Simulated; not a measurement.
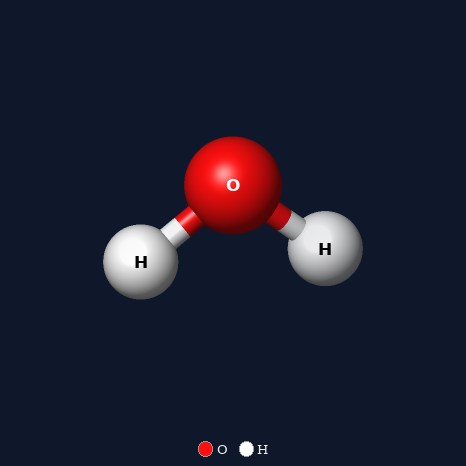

The computed structure is the end point of a PBE0-D4/def2-TZVP optimisation. Properties computed with RKS PBE0-D4/def2-TZVP.

What does the calculation give?

The species is H2O.
- dipole moment: 2.07 D
- harmonic zero-point energy: 56.4 kJ/mol

The PBE0-D4/def2-TZVP vibrational analysis behind this (3 atoms in its input) took 0.95 s on 4 threads of Arm Neoverse V2. The host was shared, so the time is rough. The program was a development build.
